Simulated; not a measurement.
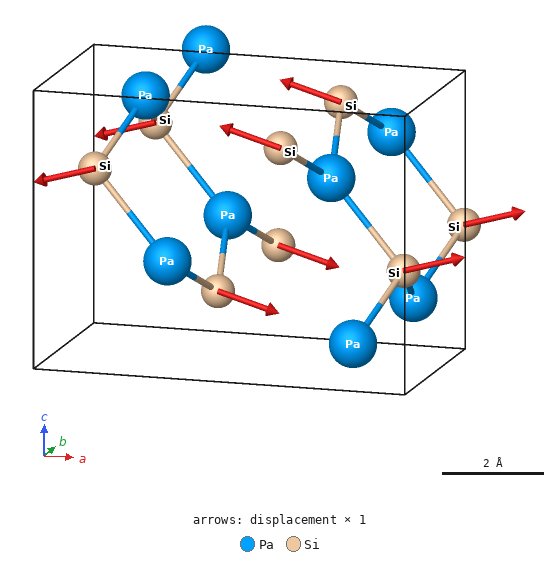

A relaxation of crystalline PaSi (built on the FeB type) (coarse preliminary run). The starting structure is drawn; red arrows show the displacements (the part carried along by the change of the cell is left out), at their true length.

A ball-and-stick model of the cell of the calculation, repeated 1 × 2 × 1 with one cell outlined, seen slightly off an axis.

The calculation used DFT PBE+U, scalar-relativistic, plane waves, PAW.

The input:
```yaml
crystal:
  lattice:
    - [7.6970324112, 0.0, 0.0]
    - [0.0, 4.1265618715, 0.0]
    - [0.0, 0.0, 5.6771742243]
  atoms:
    - { symbol: Pa, position: [0.82, 0.25, 0.125], spin: 0.63 }
    - { symbol: Pa, position: [0.32, 0.25, 0.375], spin: 0.63 }
    - { symbol: Pa, position: [0.18, 0.75, 0.875], spin: 0.63 }
    - { symbol: Pa, position: [0.68, 0.75, 0.625], spin: 0.63 }
    - { symbol: Si, position: [0.125, 0.25, 0.69] }
    - { symbol: Si, position: [0.625, 0.25, 0.81] }
    - { symbol: Si, position: [0.875, 0.75, 0.31] }
    - { symbol: Si, position: [0.375, 0.75, 0.19] }
basis:
  ecutwfc: 420
  ecutrho_ratio: 4
kpoints:
  mp_grid: { grid: [4, 6, 4] }
hamiltonian:
  xc: pbe
  hubbard: { sites: [{ species: Pa, l: f, u_eff: 3.0 }] }
scf:
  occupations: { method: gaussian, width: 0.05 }
  lower_state_search: "off"
output:
  forces: true
  stress: true
  eigenvalues: true
  populations: true
magnetization:
  spin_polarized: true
relax:
  f_tol: 0.04
  max_steps: 40
  cell: { stress_tol: 0.4, fix: [volume] }
checkpoint:
  read: start.run
  write: ck
  compress: false
  write_wavefunctions: false
  write_every: 100000
```

### Atoms of which element are displaced furthest, and by how much?

Silicon: up to 1.33 Å, against 0.05 Å for protactinium.

### Describe the change and its energy.

The energy falls by 21.486 eV per cell of the calculation in 9 accepted moves (10 points after the start). The largest force component goes from 6.8 to 0.031 eV/Å. The pressure goes from 44.81 to 2.90 GPa. The SCF was repeated once at an unchanged geometry on a basis and grid sized afresh for the cell, which shifted the energy by 0.2 meV per cell of the calculation at most. The largest moves relative to the cell, 1.33 Å, are those of Si5, Si6, Si7 and Si8. Si7 goes along [3 0 1]. Largest moves by element: Si 1.33 Å, Pa 0.05 Å. The drawn cell changes at constant volume: a 7.697 → 7.757 Å (+0.8 %), b 4.127 → 4.005 Å (−3.0 %), c 5.677 → 5.805 Å (+2.2 %). Among the contacts that change: Pa1–Si8 4.016 → 2.993 Å, Si5–Si7 3.552 → 2.558 Å, Pa1–Si5 3.975 → 3.110 Å, Pa1–Si6 2.335 → 3.182 Å. New bonds form: Pa1–Si5 (3.97 → 3.11 Å), Pa1–Si8 (4.02 → 2.99 Å), Pa2–Si6 (3.97 → 3.11 Å), Pa2–Si7 (4.02 → 2.99 Å). Bond angles that change, for instance: Si5–Pa3–Si5 122.5° → 84.5°, Pa3–Si5–Pa3 122.5° → 84.5°, Pa2–Si5–Pa3 103.1° → 74.2°. The space group stays Pnma (No. 62).

Timing: the PBE+U fixed-volume relaxation behind this (8 atoms in its input) took 22 min of wall time on 4 threads (processor not recorded). The program was a development build.
